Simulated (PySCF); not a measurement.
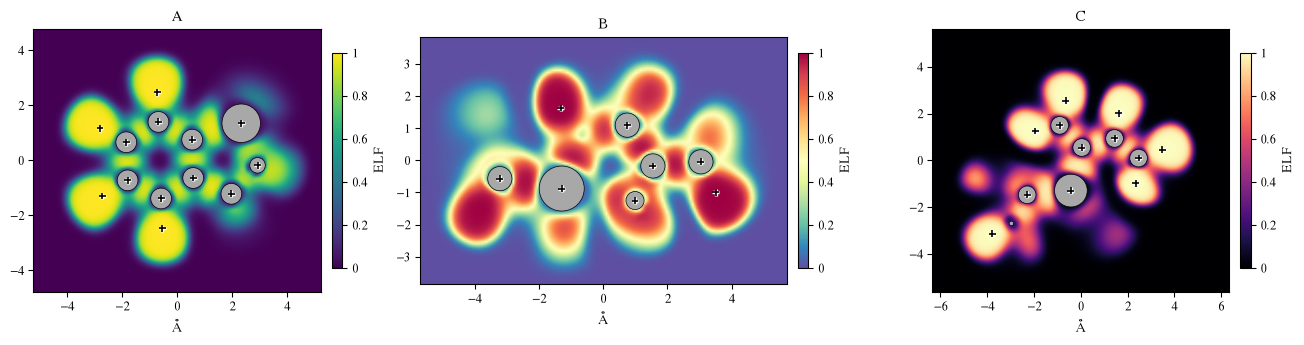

The ELF of 3 systems, each on a plane through atoms (crosses mark nuclei in the plane; grey discs cover the cores).

Computed with PBE0/pcSseg-1, SCF density, gas phase, non-relativistic in PySCF.

System 1: C7H13PSi, the plane of atoms C4, C3 and Si5. Geometry: GFN2-xTB.

```xyz
22

C    -3.1014    0.6592    0.9097
C    -2.7057   -0.4007    0.2170
C    -1.3306   -0.7057   -0.1444
C    -1.0640   -1.8175   -0.8352
Si    0.0577    0.4888    0.3613
P    -0.4397    2.6145   -0.2088
C     1.6832   -0.0634   -0.4259
C     2.5170   -1.1216    0.2374
C     2.9755    0.2975    0.2491
H    -4.1398    0.8247    1.1429
H    -2.4074    1.4039    1.2667
H    -3.4441   -1.1202   -0.1203
H    -1.8443   -2.5026   -1.1338
H    -0.0619   -2.0867   -1.1204
H     0.2129    0.4855    1.8279
H     0.6617    2.8131   -1.0202
H    -1.2441    2.2731   -1.2812
H     1.7149   -0.0583   -1.5101
H     3.0456   -1.8270   -0.3872
H     2.1561   -1.5482    1.1606
H     2.9283    0.8403    1.1810
H     3.8195    0.5711   -0.3672
```

System 2: C7H8OSi (SMILES c1ccc2c(c1)CO[SiH2]2), the plane of atoms C4, Si9 and O8. Geometry: GFN2-xTB.

```yaml
atoms:
  - { symbol: C, position_ang: [2.2389, -0.4754, -0.2341] }
  - { symbol: C, position_ang: [2.1380, 0.8936, -0.0392] }
  - { symbol: C, position_ang: [0.8976, 1.4845, 0.1349] }
  - { symbol: C, position_ang: [-0.2479, 0.7062, 0.1149] }
  - { symbol: C, position_ang: [-0.1347, -0.6703, -0.0833] }
  - { symbol: C, position_ang: [1.1015, -1.2663, -0.2571] }
  - { symbol: C, position_ang: [-1.4490, -1.3973, -0.0856] }
  - { symbol: O, position_ang: [-2.5031, -0.4904, 0.1220] }
  - { symbol: Si, position_ang: [-2.0795, 1.0828, 0.3068] }
  - { symbol: H, position_ang: [3.2104, -0.9287, -0.3683] }
  - { symbol: H, position_ang: [3.0323, 1.5000, -0.0236] }
  - { symbol: H, position_ang: [0.8209, 2.5514, 0.2868] }
  - { symbol: H, position_ang: [1.1794, -2.3337, -0.4093] }
  - { symbol: H, position_ang: [-1.4812, -2.1536, 0.7089] }
  - { symbol: H, position_ang: [-1.6129, -1.9063, -1.0441] }
  - { symbol: H, position_ang: [-2.6520, 1.8748, -0.7779] }
  - { symbol: H, position_ang: [-2.4657, 1.5407, 1.6383] }
```

System 3: C5H10Cl2OSi (SMILES CC(=O)CC[SiH2]C(Cl)Cl), the plane of atoms C1, C2 and C4. Geometry: GFN2-xTB.

```yaml
atoms:
  - { symbol: C, position_ang: [-2.9495, -0.9356, 0.4188] }
  - { symbol: C, position_ang: [-1.5173, -0.5972, 0.1368] }
  - { symbol: O, position_ang: [-0.7420, -1.4049, -0.3271] }
  - { symbol: C, position_ang: [-1.0727, 0.8006, 0.4383] }
  - { symbol: C, position_ang: [0.4393, 0.8491, 0.5990] }
  - { symbol: Si, position_ang: [1.2986, -0.3575, -0.6058] }
  - { symbol: C, position_ang: [3.0277, 0.5141, -0.8282] }
  - { symbol: Cl, position_ang: [3.8114, 0.7120, 0.7488] }
  - { symbol: Cl, position_ang: [2.8329, 2.1029, -1.5897] }
  - { symbol: H, position_ang: [-3.2207, -1.8750, -0.0553] }
  - { symbol: H, position_ang: [-3.0772, -1.0368, 1.4960] }
  - { symbol: H, position_ang: [-3.6044, -0.1370, 0.0794] }
  - { symbol: H, position_ang: [-1.6055, 1.1976, 1.3043] }
  - { symbol: H, position_ang: [-1.3682, 1.3998, -0.4290] }
  - { symbol: H, position_ang: [0.6996, 0.5740, 1.6218] }
  - { symbol: H, position_ang: [0.7899, 1.8683, 0.4496] }
  - { symbol: H, position_ang: [1.7149, -1.6341, -0.0332] }
  - { symbol: H, position_ang: [0.8027, -0.3155, -1.9815] }
  - { symbol: H, position_ang: [3.7305, -0.0357, -1.4506] }
```

### Which map belongs to which system?

Panel A is system 2, C7H8OSi: the plane holds C, O, Si and H. C–C (1.38 Å): the ELF peaks at about 0.95 between the atoms, as expected for localised, covalent bonding. Panel B is system 3, C5H10Cl2OSi: the plane holds C, O, Si and H. C–O (1.21 Å): the ELF peaks at about 0.85 between the atoms; a short, multiple covalent bond. Panel C is system 1, C7H13PSi: the plane holds C, Si and H. C–C (1.33 Å): the ELF peaks at about 0.95 between the atoms; a multiple bond.

Run times: 3 timed runs behind this (PBE0/pcSseg-1 NMR shielding; inputs of 17 to 22 atoms) took 74 s to 1.9 min of wall time each, on one thread of Arm Neoverse N1. The hosts were shared, so the times are rough.
